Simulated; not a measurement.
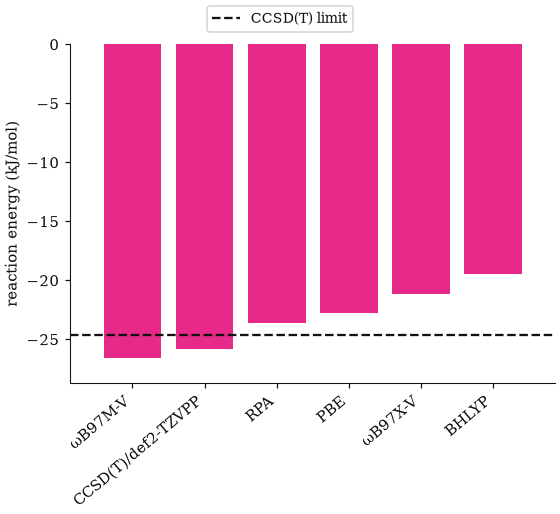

Electronic reaction energy of Si₂H₅SF (F[SiH2][SiH2]S) + SnH₄Se ([SeH][SnH3]) → SiH₃SeF (F[SiH2][SeH]) + SnSiH₆S (S[SiH2][SnH3]) (SMILES in brackets) at several levels (functionals in def2-TZVPP unless a basis is named), isolated molecules at PBE0-D4 triple-zeta geometries, minima by their frequencies, no zero-point or thermal terms. The line is frozen-core CCSD(T) at the basis limit (MP2 extrapolated from triple and quadruple zeta, plus CCSD(T) less MP2 in a smaller set). RPA holds a correlation term that converges slowly with the basis, so part of the distance to the limit is basis error. No dispersion term is added to PBE and BHLYP. The distance of CCSD(T)/def2-TZVPP to the limit includes basis error. Core potentials past Kr.

What range do the values span, the line included?

From −26.6 kJ/mol (ωB97M-V) to −19.4 kJ/mol (BHLYP).

Which level comes closest to the line (CCSD(T) limit), and which misses most?

Closest RPA (−23.6 kJ/mol) and CCSD(T)/def2-TZVPP (−25.8 kJ/mol), against −24.7 kJ/mol; farthest BHLYP (−19.4 kJ/mol).

Note: no scalar relativity up to krypton; outer-core shells are correlated without core-valence functions, which makes the correlated values less sure; spin-orbit coupling is left out, and with Sn it can shift these values; one conformer of each flexible molecule.
